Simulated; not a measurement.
**HCl: molecular dynamics (part 2 of 2)**

Continued. System: HCl (disordered cell, 12 atoms in the cell). Method: DFT PBE, scalar-relativistic, plane waves, PAW, no spin polarisation; cutoff 420 eV, 1×1×1 k-mesh, Fermi–Dirac smearing of 0.02 eV. It belongs to a series of runs on one base structure; here: dynamics from the last frame of the run before.

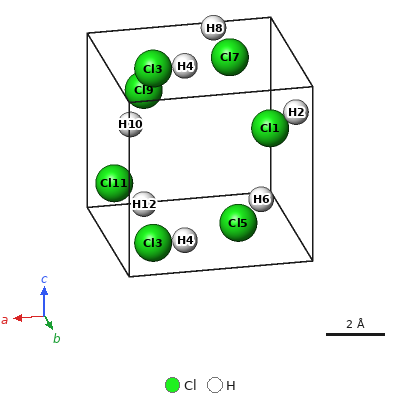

Fig. 1: The geometry at step 213 of the log (spheres-only view of the cell of the calculation, seen at an oblique angle; atoms are numbered from 1 in the order of the input).

### Output, continued
```
--- Forces (eV/Å), atoms counted from 1 ---
  atom   1  Cl    -3.00409685    -1.28710954     1.53113146
  atom   2  H      2.12278857     1.22509629    -1.52093756
  atom   3  Cl     0.42830766     0.57859479    -1.16368916
  atom   4  H     -0.12477471    -1.21150303     1.86976996
  atom   5  Cl     0.89818354     0.54694204    -0.02245002
  atom   6  H     -0.64689480    -0.04615239    -0.59362711
  atom   7  Cl     0.16354520    -0.12861241     1.02169889
  atom   8  H      0.04291094    -0.13241243    -0.64512911
  atom   9  Cl     0.71353926     0.40103816    -1.10359905
  atom  10  H     -0.38439837     0.09907171     0.35193757
  atom  11  Cl    -0.29764932    -0.19090129     0.47231468
  atom  12  H      0.08856086     0.14596277    -0.19743650
  max |Σ_I F_I| component: 2.20e-5 eV/Å
--- MD trajectory: 400 steps, t = 0.0 → 200.0 fs ---
  final state: T = 1057.6 K   F+E_penalty+E_count = -6576.25139595 eV   E_kin = 1.503784 eV
  conserved energy: peak-to-peak 1.357e-2 eV (1.131e-3 eV/atom) over 200.0 fs
```

### Trajectory as extended XYZ (Å, eV, eV/Å), 16 of the 401 frames kept, from step=0 to step=400
```
12
Lattice="6.5061 0.0000 0.0000 0.0000 6.5061 0.0000 0.0000 0.0000 6.5061" Properties=species:S:1:pos:R:3:forces:R:3 step=0 time_fs=0.0 energy=-6576.88161 temperature=1500.0
Cl    6.8584    4.3645    3.7068    2.3333  -0.0107  -1.0083
H     8.1520    4.4675    3.0324   -2.3526   0.0513   0.9313
Cl    4.8597    3.6546    6.4494   -1.0225   1.7336   1.3406
H     4.3214    4.6686    7.2774    1.0485  -1.7296  -1.4416
Cl    2.6471    5.6413    1.7036   -0.0238   0.6471   0.3463
H     2.5080    6.6634    2.5420    0.1562  -0.5914  -0.4736
Cl    1.5760    1.6420    5.3889    0.3036  -0.4137   0.1447
H     1.5198    2.7291    4.6944   -0.1836   0.3681  -0.1585
Cl    4.8418    0.0792    4.6383   -0.3857   0.2423   0.2264
H     4.1087    0.8875    5.3606    0.1192  -0.0636  -0.2786
Cl   -0.1619    1.3455    1.5488   -0.1225  -0.6847   0.9807
H    -0.4725    0.7200    2.6783    0.1300   0.4512  -0.6093
12
Lattice="6.5061 0.0000 0.0000 0.0000 6.5061 0.0000 0.0000 0.0000 6.5061" Properties=species:S:1:pos:R:3:forces:R:3 step=27 time_fs=13.5 energy=-6576.62295 temperature=1318.8
Cl    6.9273    4.2687    3.8326    2.2486   0.2650  -1.6717
H     8.1429    4.3657    3.0115   -2.3217  -0.0341   1.1901
Cl    4.8964    3.6476    6.4558    0.2674   1.8006   2.3608
H     5.0745    4.5045    7.6095   -0.3471  -1.7178  -2.4215
Cl    2.6076    5.8040    1.6517    0.1118  -0.3510  -0.0975
H     2.6125    6.2712    2.8524    0.1966   0.2837   0.2572
Cl    1.5620    1.6756    5.4765    0.6133  -0.5915   0.2640
H     1.1659    2.4352    4.5198   -0.1927   0.4092  -0.3484
Cl    4.8666    0.1077    4.5223   -0.2351  -0.0022   0.0743
H     4.4888    1.3107    4.7917   -0.1266   0.0569   0.0287
Cl   -0.2796    1.2486    1.5105   -0.4899   0.7480  -0.5024
H     0.0859    0.3675    2.3231    0.2754  -0.8668   0.8665
12
Lattice="6.5061 0.0000 0.0000 0.0000 6.5061 0.0000 0.0000 0.0000 6.5061" Properties=species:S:1:pos:R:3:forces:R:3 step=53 time_fs=26.5 energy=-6576.41113 temperature=1171.1
Cl    7.0002    4.1814    3.9429    1.3303   0.6960  -2.8254
H     7.7859    4.4039    2.7135   -1.3826  -0.2861   2.3147
Cl    4.9278    3.6497    6.4703    1.6746   1.2129   2.1972
H     5.7967    4.1595    7.5233   -1.8491  -1.0777  -2.2419
Cl    2.5750    5.9568    1.6150   -0.1298  -0.3781  -0.3598
H     3.0201    6.0019    2.8211    0.3437   0.1588   0.4969
Cl    1.5676    1.6992    5.5511    0.9301  -0.5722   0.4846
H     0.8444    2.1197    4.5914   -0.2951   0.2511  -0.4941
Cl    4.8749    0.1464    4.4177   -0.2990  -0.2963   0.2562
H     4.7959    1.4020    4.1684   -0.1148   0.2281  -0.0763
Cl   -0.3957    1.1437    1.4931   -1.7042   1.5954  -0.5138
H     0.4024    0.2845    1.8569    1.4958  -1.5319   0.7617
12
Lattice="6.5061 0.0000 0.0000 0.0000 6.5061 0.0000 0.0000 0.0000 6.5061" Properties=species:S:1:pos:R:3:forces:R:3 step=80 time_fs=40.0 energy=-6576.32692 temperature=1111.6
Cl    7.0748    4.1063    4.0276    0.3689   0.9493  -3.0921
H     7.3249    4.4835    2.6695   -0.3295  -0.5665   2.6409
Cl    4.9590    3.6625    6.4932    2.3330   0.2789   1.0819
H     6.2809    3.6525    7.0456   -2.5932  -0.0901  -1.1646
Cl    2.5517    6.1015    1.5917   -0.2464  -0.3038  -0.6641
H     3.4982    5.9657    2.4426    0.4479  -0.0571   0.6895
Cl    1.5986    1.7080    5.6260    0.6306  -0.2763   0.2088
H     0.6691    1.7838    4.7415   -0.1550  -0.0187  -0.0839
Cl    4.8662    0.1905    4.3180   -0.4257  -0.2156   0.4488
H     4.9791    1.2019    3.5256   -0.0070   0.0610   0.0235
Cl   -0.5200    1.0307    1.4848   -2.5183   1.3495  -0.2133
H     0.5749    0.5031    1.4533    2.4946  -1.1108   0.1245
12
Lattice="6.5061 0.0000 0.0000 0.0000 6.5061 0.0000 0.0000 0.0000 6.5061" Properties=species:S:1:pos:R:3:forces:R:3 step=107 time_fs=53.5 energy=-6576.44753 temperature=1194.3
Cl    7.1458    4.0461    4.0809    0.0366   1.0328  -2.0476
H     7.0345    4.6987    2.8943    0.1072  -0.7113   1.4390
Cl    4.9929    3.6874    6.5210    1.7249  -0.7682  -0.2623
H     6.2275    3.0491    6.3045   -1.9709   1.0579   0.3773
Cl    2.5478    6.2234    1.5675   -1.0785  -0.2807  -0.7971
H     3.6230    6.0817    2.1905    1.1048  -0.3182   0.9843
Cl    1.6502    1.7046    5.7008   -0.4261  -0.1652  -0.3454
H     0.5654    1.3504    5.0313    0.4233   0.0026   0.2501
Cl    4.8360    0.2310    4.2351   -0.5118  -0.3659   1.0716
H     5.1654    0.8192    3.1210    0.1676   0.2212   0.2188
Cl   -0.6389    0.9232    1.4630   -1.6833   0.0264  -0.8918
H     0.5899    1.0210    1.3813    2.1061   0.2686   0.0031
12
Lattice="6.5061 0.0000 0.0000 0.0000 6.5061 0.0000 0.0000 0.0000 6.5061" Properties=species:S:1:pos:R:3:forces:R:3 step=133 time_fs=66.5 energy=-6576.64999 temperature=1334.7
Cl    7.2199    4.0023    4.1007    0.0686   0.4038  -0.7013
H     6.7767    4.9142    3.2799    0.0884  -0.2167   0.1975
Cl    5.0287    3.7154    6.5486    0.3398  -0.9376  -0.9044
H     5.5793    2.7987    5.7055   -0.7115   1.2188   1.0028
Cl    2.5541    6.3168    1.5418   -0.7005  -0.2088  -0.6776
H     3.4455    6.0557    2.3915    0.7212  -0.3274   1.0402
Cl    1.6971    1.6959    5.7645   -0.4919  -0.4644  -0.4145
H     0.7243    0.8453    5.4684    0.5713   0.4306   0.0985
Cl    4.7841    0.2563    4.1953   -0.3951  -0.3203   1.1172
H     5.5242    0.6503    3.1836   -0.0983   0.0831   0.0537
Cl   -0.7240    0.8333    1.4006   -0.9472  -0.8822  -0.8778
H     0.2376    1.6078    1.4842    1.5551   1.2211   0.0658
12
Lattice="6.5061 0.0000 0.0000 0.0000 6.5061 0.0000 0.0000 0.0000 6.5061" Properties=species:S:1:pos:R:3:forces:R:3 step=160 time_fs=80.0 energy=-6576.52694 temperature=1246.6
Cl    7.3004    3.9722    4.0933    1.3259  -1.6333   0.1792
H     6.6009    4.9406    3.8161   -1.3700   1.9193  -0.5487
Cl    5.0545    3.7426    6.5696   -0.2188   0.5550   0.2815
H     4.7171    3.0862    5.5241   -0.0121  -0.3190  -0.2320
Cl    2.5727    6.3876    1.5299   -0.3166  -0.1935  -0.5446
H     2.8592    5.9920    2.6900    0.3012  -0.4484   0.9404
Cl    1.7411    1.6807    5.8161   -0.2603  -0.8383  -0.3254
H     1.2006    0.4722    5.9348    0.3649   0.8941  -0.0889
Cl    4.7133    0.2682    4.2026   -0.3566  -0.2330   0.9828
H     5.6964    0.6031    3.4348    0.0384   0.0804  -0.3066
Cl   -0.7758    0.7627    1.3020    0.3467  -0.0072  -0.2257
H    -0.4147    1.9852    1.4516    0.1572   0.2238  -0.1120
12
Lattice="6.5061 0.0000 0.0000 0.0000 6.5061 0.0000 0.0000 0.0000 6.5061" Properties=species:S:1:pos:R:3:forces:R:3 step=187 time_fs=93.5 energy=-6576.29217 temperature=1085.6
Cl    7.3746    3.9615    4.0675    2.4388  -2.0643  -1.2222
H     6.5530    4.7851    4.3651   -2.4916   2.5033   0.8707
Cl    5.0603    3.7798    6.5775    2.4337   1.3176   1.8480
H     4.1421    3.4325    5.8841   -2.6841  -1.1671  -1.9074
Cl    2.5935    6.4280    1.5492    0.0787  -0.9670   1.3097
H     2.1943    5.8444    2.6485    0.0349  -0.0387  -0.3462
Cl    1.7860    1.6605    5.8470   -0.0341  -0.1798  -0.5848
H     1.7877    0.4343    6.3513   -0.1360   0.6380  -0.3177
Cl    4.6364    0.2698    4.2498   -0.3595  -0.3106   0.7012
H     5.5445    0.6120    3.4056    0.1687   0.1048  -0.4125
Cl   -0.7998    0.7130    1.1962    0.2462   1.3325   0.1473
H    -1.1431    2.0224    1.1201    0.3043  -1.1686  -0.0863
12
Lattice="6.5061 0.0000 0.0000 0.0000 6.5061 0.0000 0.0000 0.0000 6.5061" Properties=species:S:1:pos:R:3:forces:R:3 step=213 time_fs=106.5 energy=-6576.19805 temperature=1020.9
Cl    7.4382    3.9772    4.0295    2.9240  -1.4313  -2.9300
H     6.6333    4.4597    4.7530   -3.0061   1.8191   2.4869
Cl    5.0444    3.8258    6.5748    3.3902   0.6343   0.2305
H     3.8712    3.6131    6.4832   -3.7934  -0.6019  -0.4368
Cl    2.6164    6.4208    1.6272   -0.3833  -1.7291   1.5981
H     1.6352    5.6627    2.1148    0.6206   0.4694  -0.2169
Cl    1.8276    1.6579    5.8403    0.0223   0.6448  -0.8269
H     2.1676    0.6044    6.5554   -0.3104   0.2198  -0.3312
Cl    4.5633    0.2607    4.3140   -0.2583  -0.3552   0.5798
H     5.1158    0.6113    3.2135    0.2040   0.1336  -0.4543
Cl   -0.8021    0.6863    1.1024   -0.2946   0.8531  -0.0395
H    -1.6363    1.6169    0.6206    0.8850  -0.6566   0.3404
12
Lattice="6.5061 0.0000 0.0000 0.0000 6.5061 0.0000 0.0000 0.0000 6.5061" Properties=species:S:1:pos:R:3:forces:R:3 step=240 time_fs=120.0 energy=-6576.00979 temperature=890.2
Cl    7.5001    4.0135    3.9793    3.2712  -0.0418  -3.4827
H     6.6686    4.0888    4.8070   -3.3990   0.3135   3.1729
Cl    5.0022    3.8713    6.5669    4.0962  -0.0427  -1.5411
H     3.8899    3.8606    6.9582   -4.3165   0.0003   1.3988
Cl    2.6358    6.3468    1.7715   -1.4662  -1.4422  -0.0522
H     1.4663    5.7613    1.4441    1.1236   0.5180   0.5091
Cl    1.8682    1.6970    5.7879   -0.0401   0.5223  -0.4684
H     2.2576    0.7323    6.5681   -0.0145   0.0545   0.0113
Cl    4.4889    0.2411    4.3827    0.0265  -0.5760   0.6857
H     4.5745    0.5558    3.1600    0.2145   0.3387  -0.6783
Cl   -0.7901    0.6715    1.0208   -0.8676   0.9008  -0.8067
H    -1.6756    1.1280    0.0669    1.3718  -0.5454   1.2515
12
Lattice="6.5061 0.0000 0.0000 0.0000 6.5061 0.0000 0.0000 0.0000 6.5061" Properties=species:S:1:pos:R:3:forces:R:3 step=267 time_fs=133.5 energy=-6576.50255 temperature=1229.9
Cl    7.5578    4.0637    3.9217    1.3552   0.7673  -1.1344
H     6.5542    3.7303    4.5590   -1.5866  -0.5380   0.9460
Cl    4.9507    3.9116    6.5587    1.2071  -0.4707  -0.8557
H     3.9052    4.1998    7.1707   -1.3494   0.4296   0.7056
Cl    2.6325    6.2230    1.9306   -1.4305  -0.8179  -0.9733
H     1.5549    5.9682    1.1503    0.8847   0.2131   0.9462
Cl    1.9056    1.7648    5.7114   -0.2248   0.5910  -0.4028
H     2.3282    0.9190    6.5700    0.2251  -0.2427   0.3617
Cl    4.4178    0.2033    4.4465   -0.0036  -0.6289  -0.1940
H     4.2978    0.7331    3.2772    0.1706   0.3334   0.0464
Cl   -0.7664    0.6718    0.9585   -0.0140   0.2001  -1.2203
H    -1.2070    0.6823   -0.3664    0.7662   0.1638   1.7743
12
Lattice="6.5061 0.0000 0.0000 0.0000 6.5061 0.0000 0.0000 0.0000 6.5061" Properties=species:S:1:pos:R:3:forces:R:3 step=293 time_fs=146.5 energy=-6576.75938 temperature=1410.5
Cl    7.5984    4.1218    3.8630   -0.4927   0.0647  -0.1842
H     6.5429    3.4204    4.1135    0.0637   0.0460   0.0744
Cl    4.8924    3.9460    6.5498    0.1008  -0.2573  -0.2461
H     4.0092    4.6379    7.1801   -0.2746   0.2315   0.1445
Cl    2.6094    6.0769    2.0714   -0.9107   0.0623  -1.1189
H     1.5293    6.1027    1.2662    0.7202  -0.0906   0.7663
Cl    1.9384    1.8437    5.6343   -0.2582   0.3583  -0.1391
H     2.4987    1.2117    6.5937    0.2413  -0.2818   0.3764
Cl    4.3539    0.1468    4.4924    0.4696   0.2973  -0.5814
H     4.2773    1.1974    3.7072   -0.0612  -0.5124   0.4289
Cl   -0.7231    0.6795    0.9144    0.9018  -0.2514  -1.3933
H    -0.4190    0.4867   -0.4263   -0.4999   0.3335   1.8724
12
Lattice="6.5061 0.0000 0.0000 0.0000 6.5061 0.0000 0.0000 0.0000 6.5061" Properties=species:S:1:pos:R:3:forces:R:3 step=320 time_fs=160.0 energy=-6576.39531 temperature=1156.6
Cl    7.6145    4.1842    3.7957   -2.3573  -2.0146  -0.2047
H     6.6655    3.1655    3.7155    1.4924   1.6693   0.2977
Cl    4.8208    3.9812    6.5407   -0.4180   0.4930   0.3260
H     4.1988    5.0470    7.0353    0.3140  -0.7591  -0.3674
Cl    2.5810    5.9275    2.1909   -0.2063   0.8014  -1.0616
H     1.3870    6.0680    1.6475    0.4108  -0.1915   0.1921
Cl    1.9711    1.9302    5.5672   -0.2275   0.1271   0.1947
H     2.6858    1.5178    6.5523    0.1310  -0.2007   0.2629
Cl    4.3098    0.0857    4.5238    0.5924   1.0317  -0.0574
H     4.1586    1.4126    4.4846    0.0228  -1.1492  -0.0217
Cl   -0.6538    0.6878    0.8820    1.3351  -0.2156  -0.5786
H     0.2531    0.4817   -0.1201   -1.0895   0.4083   1.0179
12
Lattice="6.5061 0.0000 0.0000 0.0000 6.5061 0.0000 0.0000 0.0000 6.5061" Properties=species:S:1:pos:R:3:forces:R:3 step=347 time_fs=173.5 energy=-6575.69221 temperature=664.2
Cl    7.5865    4.2248    3.7275   -2.7946  -3.4944   0.1162
H     6.7893    3.0160    3.6105    1.3923   2.4815   0.4440
Cl    4.7469    4.0073    6.5343   -0.6295   1.7932   0.5866
H     4.3054    5.3227    6.7540    0.7328  -2.3491  -0.5083
Cl    2.5628    5.8152    2.2649    0.9298   1.2159  -1.1739
H     1.3028    5.8019    2.0215   -0.3035   0.0044  -0.3384
Cl    2.0025    2.0182    5.5225    0.0502   0.0014   0.6857
H     2.7551    1.7067    6.5391   -0.2437   0.0784   0.0636
Cl    4.2990    0.0326    4.5525    0.5446   0.5842   0.2962
H     3.9496    1.1540    5.1508    0.2751  -0.5357  -0.6516
Cl   -0.5638    0.6965    0.8715    0.8586   0.1364   0.2842
H     0.5868    0.7603    0.1940   -0.8121   0.0838   0.1957
12
Lattice="6.5061 0.0000 0.0000 0.0000 6.5061 0.0000 0.0000 0.0000 6.5061" Properties=species:S:1:pos:R:3:forces:R:3 step=373 time_fs=186.5 energy=-6575.74615 temperature=702.7
Cl    7.5027    4.2132    3.6774   -2.9226  -3.3581   0.7704
H     6.6220    3.0559    3.9028    1.5860   2.5169  -0.3063
Cl    4.6812    4.0136    6.5392   -0.3004   1.8145  -0.0166
H     4.3745    5.4056    6.2435    0.6127  -2.5621   0.1736
Cl    2.5709    5.7630    2.2772    1.3255   1.1204  -0.8023
H     1.3540    5.5707    1.9766   -0.7519   0.0107  -0.5675
Cl    2.0326    2.1033    5.5071    0.2538  -0.1075   1.0696
H     2.5772    1.9459    6.6980   -0.1782   0.1595  -0.4126
Cl    4.3217   -0.0172    4.5789    0.5269   0.2622   0.0582
H     3.8543    0.9340    5.3327    0.0074   0.0726  -0.3500
Cl   -0.4662    0.7087    0.8899    0.4422   0.2574   0.2858
H     0.5830    1.2043    0.2434   -0.6015  -0.1867   0.0977
12
Lattice="6.5061 0.0000 0.0000 0.0000 6.5061 0.0000 0.0000 0.0000 6.5061" Properties=species:S:1:pos:R:3:forces:R:3 step=400 time_fs=200.0 energy=-6576.25140 temperature=1057.6
Cl    7.3550    4.1488    3.6430   -3.0041  -1.2871   1.5311
H     6.2764    3.5226    4.4252    2.1228   1.2251  -1.5209
Cl    4.6241    4.0004    6.5630    0.4283   0.5786  -1.1637
H     4.5491    5.0088    5.4970   -0.1248  -1.2115   1.8698
Cl    2.6027    5.7575    2.2370    0.8982   0.5469  -0.0224
H     1.6375    5.5753    1.4362   -0.6469  -0.0462  -0.5936
Cl    2.0667    2.1884    5.5237    0.1635  -0.1286   1.0217
H     2.3543    2.3325    6.8060    0.0429  -0.1324  -0.6451
Cl    4.3740   -0.0605    4.5975    0.7135   0.4010  -1.1036
H     3.7128    0.9087    5.1687   -0.3844   0.0991   0.3519
Cl   -0.3613    0.7271    0.9317   -0.2976  -0.1909   0.4723
H     0.1964    1.5727    0.1398    0.0886   0.1460  -0.1974
```

The run was set up as follows.

### Input
```yaml
crystal:
  lattice:
    - [6.506109, 0.0, 0.0]
    - [0.0, 6.506109, 0.0]
    - [0.0, 0.0, 6.506109]
  atoms:
    - { symbol: Cl, position: [1.05414507, 0.6708282, 0.56974273] }
    - { symbol: H, position: [1.25297818, 0.686665, 0.46608375] }
    - { symbol: Cl, position: [0.74694494, 0.56172536, 0.99128599] }
    - { symbol: H, position: [0.66420021, 0.71757423, 1.11855098] }
    - { symbol: Cl, position: [0.40686275, 0.86707306, 0.26183864] }
    - { symbol: H, position: [0.38547881, 1.0241734, 0.39071515] }
    - { symbol: Cl, position: [0.24222761, 0.2523814, 0.82828787] }
    - { symbol: H, position: [0.23360314, 0.41946298, 0.72154203] }
    - { symbol: Cl, position: [0.74418971, 0.0121794, 0.71290776] }
    - { symbol: H, position: [0.63151847, 0.13641578, 0.82393308] }
    - { symbol: Cl, position: [-0.02488132, 0.20679805, 0.23805418] }
    - { symbol: H, position: [-0.0726268, 0.11066229, 0.41165589] }
basis:
  ecutwfc: 420.0
kpoints:
  mp_grid: { grid: [1, 1, 1] }
hamiltonian:
  xc: pbe
scf:
  occupations: { method: fermi_dirac, width: 0.02 }
  lower_state_search: "off"
md:
  timestep: 0.5
  n_steps: 400
  ensemble: nve
  temperature: 1500.0
  initial_velocities: maxwell_boltzmann
  seed: 422908
```

Run as:
```bash
dft run input.yaml --threads 1 --pin off --max-ram 3072MiB --backend cpu --events-out ev --progress --plain --runs-dir out
```

### Results in brief

- outcome: finished
- mean temperature over the second half: 1043 K
- trajectory: 400 steps, 200 fs
- ensemble: nve
- temperature in the input: 1500.0 K
- time step: 0.5 fs
- electrons treated: 48
- potential energy (free energy of the electrons) (last step): −6576.2514 eV
- Fermi energy (last step): 0.395 eV
- largest force (length of the vector) (last step): 3.609 eV/Å
- hardware: 1 thread of Intel Xeon (Sapphire Rapids), 16 GiB of memory available, shared host
- wall time: 4 min
- peak memory: 0.41 GiB

### Notes

The k-point mesh may be coarse for a cell of this size, so the results may not be converged. So short a trajectory is not equilibrated.
